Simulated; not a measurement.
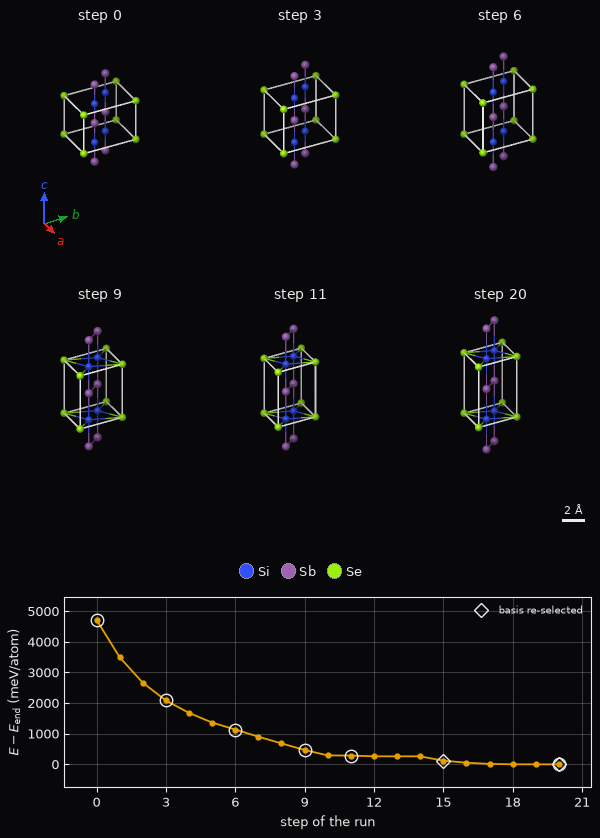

Frames of a relaxation of solid Si2Sb2Se (a generated structure, set up in P6/mmm) (coarse preliminary run), marked on the history of the run. A ball-and-stick model of the cell of the calculation, seen slightly off an axis.

Method: DFT PBE, scalar-relativistic, plane waves, PAW.

Input file:
```yaml
crystal:
  lattice:
    - [6.76376869, 0.0, 0.0]
    - [-3.38188435, 5.85759551, 0.0]
    - [0.0, 0.0, 3.65259642]
  atoms:
    - { symbol: Si, position: [0.33333333, 0.66666667, 0.0] }
    - { symbol: Si, position: [0.66666667, 0.33333333, 0.0] }
    - { symbol: Sb, position: [0.33333333, 0.66666667, 0.5] }
    - { symbol: Sb, position: [0.66666667, 0.33333333, 0.5] }
    - { symbol: Se, position: [0.0, 0.0, 0.0] }
basis:
  ecutwfc: 420
kpoints:
  mp_grid: { grid: [3, 3, 6] }
hamiltonian:
  xc: pbe
scf:
  occupations: { method: gaussian, width: 0.1 }
  lower_state_search: "off"
output:
  forces: true
  stress: true
  eigenvalues: true
relax:
  adjacent_minimum: "off"
  f_tol: 0.04
  max_steps: 70
  cell: { stress_tol: 0.4 }
```

Command:
```bash
dft run input.yaml --threads 1 --pin off --max-ram 2560MiB --backend cpu --events-out ev --progress --plain --runs-dir out
```

### What happens along the run?

No atom moves by more than 0.005 Å relative to the cell. Cell: a = b 6.764 → 4.970 Å (−26.5 %), c 3.653 → 5.723 Å (+56.7 %). Volume −15.4 %. Among the contacts that change: Si1–Si2 3.905 → 2.870 Å, Si1–Se5 3.905 → 2.870 Å, Sb3–Sb4 3.905 → 2.870 Å, Si1–Sb3 1.826 → 2.861 Å. New near contacts form, among them: Sb3–Sb4 (3.91 → 2.87 Å). The space group stays P6/mmm (No. 191). After 18 accepted moves (20 points after the start) the energy has fallen by 4718 meV per atom. All forces vanish by symmetry, so only the cell relaxes. The pressure goes from 56.16 to 0.06 GPa. The SCF was repeated twice at an unchanged geometry on a basis and grid sized afresh for the cell, which shifted the energy by 141 meV per atom at most. The run took 92 s on 1 thread of Arm Neoverse V1, on a shared host, peak memory 0.42 GiB. Energy changes below include the shifts from bases selected anew. From step 0 to 3: volume +13.8 %, energy −2633 meV per atom. From step 3 to 6: volume +4.3 %, energy −948 meV per atom. From step 6 to 9: volume −23.5 %, energy −667 meV per atom. From step 9 to 11: volume −19.8 %, energy −184 meV per atom. From step 11 to 20: volume +16.2 %, energy −286 meV per atom.

| step | E − E(0), meV/atom | pressure, GPa | volume, Å³/atom | note |
| --- | --- | --- | --- | --- |
| 0 | 0.00 | 56.16 | 28.943 |  |
| 1 | -1220.84 | 37.09 | 30.345 |  |
| 2 | -2053.43 | 25.71 | 31.703 |  |
| 3 | -2632.95 | 15.99 | 32.943 |  |
| 4 | -3039.16 | 10.23 | 33.823 |  |
| 5 | -3353.08 | 6.42 | 34.335 |  |
| 6 | -3581.21 | 0.86 | 34.354 |  |
| 7 | -3816.19 | -3.36 | 31.969 |  |
| 8 | -4034.79 | -3.55 | 29.075 |  |
| 9 | -4248.46 | -3.87 | 26.278 |  |
| 10 | -4426.21 | -1.34 | 23.554 |  |
| 11 | -4432.27 | 3.48 | 21.072 |  |
| 12 | -4456.65 | -0.01 | 22.444 |  |
| 13 | -4456.68 | -0.46 | 22.457 |  |
| 14 | -4456.96 | -0.05 | 22.380 |  |
| 15 | -4598.24 | 6.01 | 22.380 | same geometry, new basis |
| 16 | -4663.45 | 2.18 | 23.507 |  |
| 17 | -4704.18 | 0.82 | 24.030 |  |
| 18 | -4716.85 | 0.79 | 24.183 |  |
| 19 | -4717.72 | 0.02 | 24.486 |  |
| 20 | -4718.41 | 0.06 | 24.486 | same geometry, new basis |
